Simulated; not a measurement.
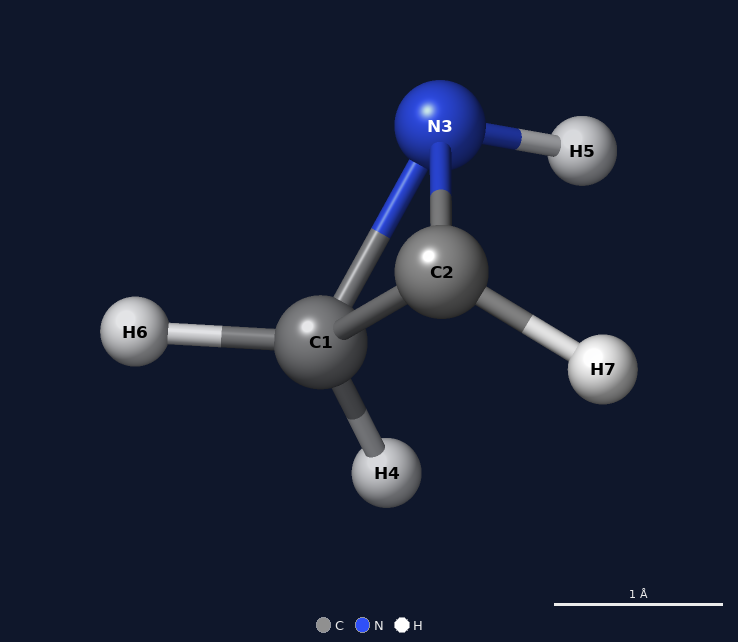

Atoms carry their numbers in the input. Charge −1, singlet. The computed structure is the end point of a PBE-D4/def2-SVPD optimisation. No frequency run is at hand to confirm it as a minimum.

### How are the neighbours of atom 2 arranged?

C2 has 3 neighbours (C1 at 1.51, N3 at 1.55, H7 at 1.13 Å); the arrangement is trigonal pyramidal.

### What is the geometry at N3?

N3 has 3 neighbours (C1 at 1.48, C2 at 1.55, H5 at 1.04 Å); the arrangement is trigonal pyramidal.

Cost: the calculation behind this (7 atoms in its input) took 16 s on 2 threads of Arm Neoverse V1. The host was shared with other jobs. The program was a development build.
